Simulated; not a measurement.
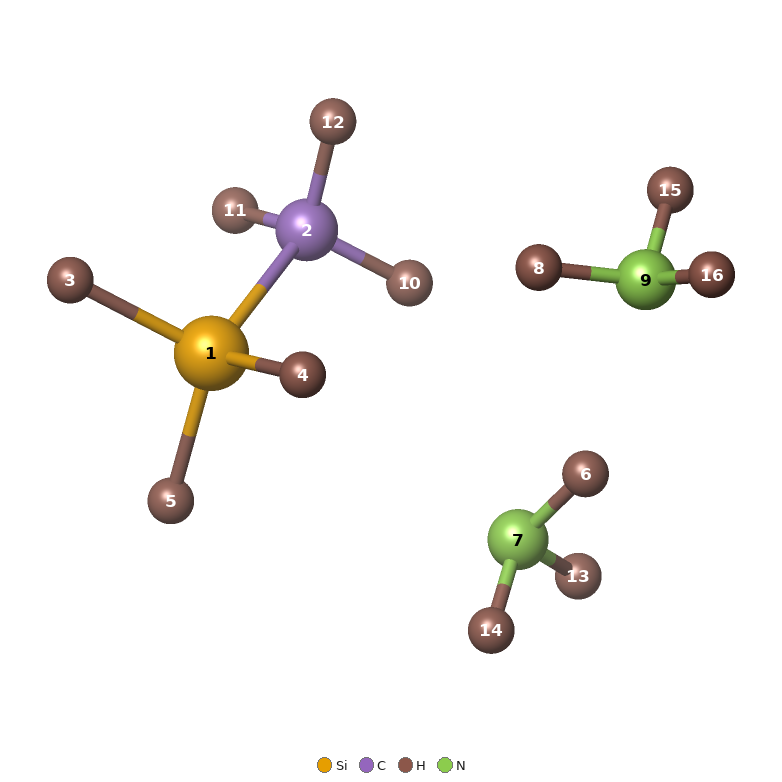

Numbered structure. The geometry was computed by an optimisation with PBE0-D4/def2-TZVP. No frequency run is at hand to confirm it as a minimum.

List the bonds and their lengths.

```tsv
bond	length (Å)
Si1–C2	1.869
Si1–H3	1.494
Si1–H4	1.490
Si1–H5	1.484
C2–H10	1.090
C2–H11	1.092
C2–H12	1.093
H6–N7	1.020
N7–H13	1.013
N7–H14	1.013
H8–N9	1.014
N9–H15	1.013
N9–H16	1.012
```

The PBE0-D4/def2-TZVP run behind this (16 atoms in its input) took 2.1 min of wall time on 8 threads of Arm Neoverse V2. The host was shared, so the time is rough. The program was a development build.
